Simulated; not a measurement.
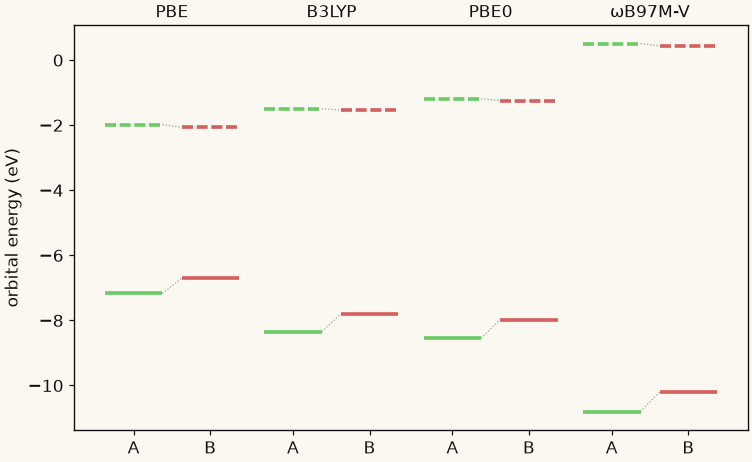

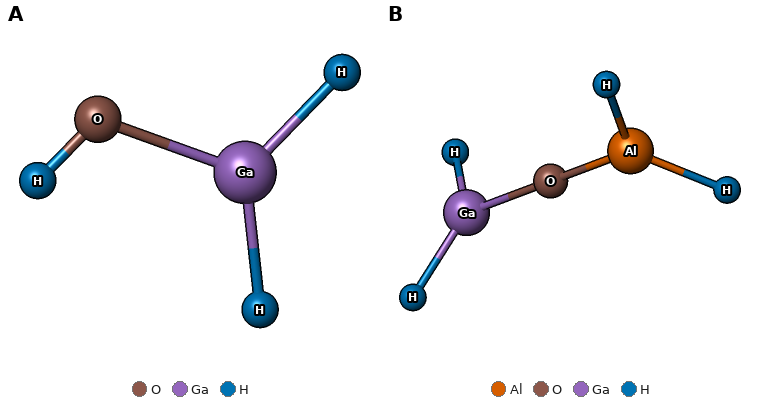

One change: A, GaH₃O (SMILES [OH][GaH2]), becomes B, GaAlH₄O (SMILES [AlH2][O][GaH2]). H on O is replaced by AlH₂. HOMO (solid) and LUMO (dashed) computed in def2-TZVPP at PBE0-D4/def2-TZVP geometries, both minima by their frequencies, gas phase. Empty levels above zero depend strongly on the basis.

**What does the change do to HOMO and LUMO?**

PBE: the HOMO rises by 0.46 eV, the LUMO falls by 0.08 eV, and the separation goes from 5.19 to 4.65 eV. B3LYP: the HOMO rises by 0.55 eV, the LUMO falls by 0.05 eV, and the separation goes from 6.86 to 6.26 eV. PBE0: the HOMO rises by 0.57 eV, the LUMO falls by 0.05 eV, and the separation goes from 7.35 to 6.73 eV. ωB97M-V: the HOMO rises by 0.60 eV, the LUMO falls by 0.07 eV, and the separation goes from 11.31 to 10.64 eV.

**Do the functionals agree on the effect?**

They agree on the direction for both levels; the HOMO shift lies between 0.46 and 0.60 eV and the LUMO shift between −0.08 and −0.05 eV, while the separations themselves differ by up to 6.1 eV between functionals.
